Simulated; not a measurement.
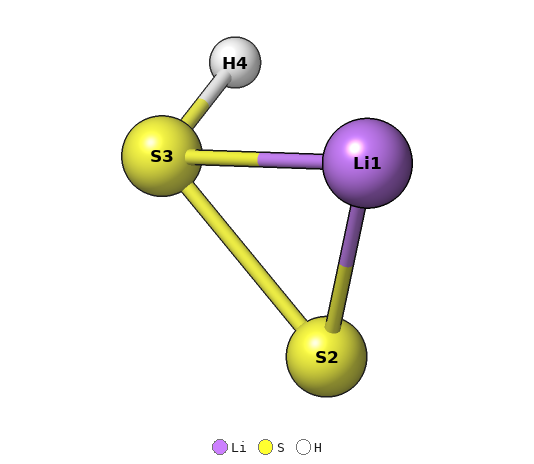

Computed geometry: PBE0-D4/def2-TZVP optimisation. No frequency run is at hand to confirm it as a minimum.

**Describe the coordination of atom 3.**

S3 has 3 neighbours (Li1 at 2.31, S2 at 2.08, H4 at 1.35 Å); the arrangement is trigonal pyramidal.

Timing: the PBE0-D4/def2-TZVP relaxation behind this (4 atoms in its input) took 9 s (wall time) on 2 threads of Arm Neoverse V1. The host was shared with other jobs. The program was a development build.
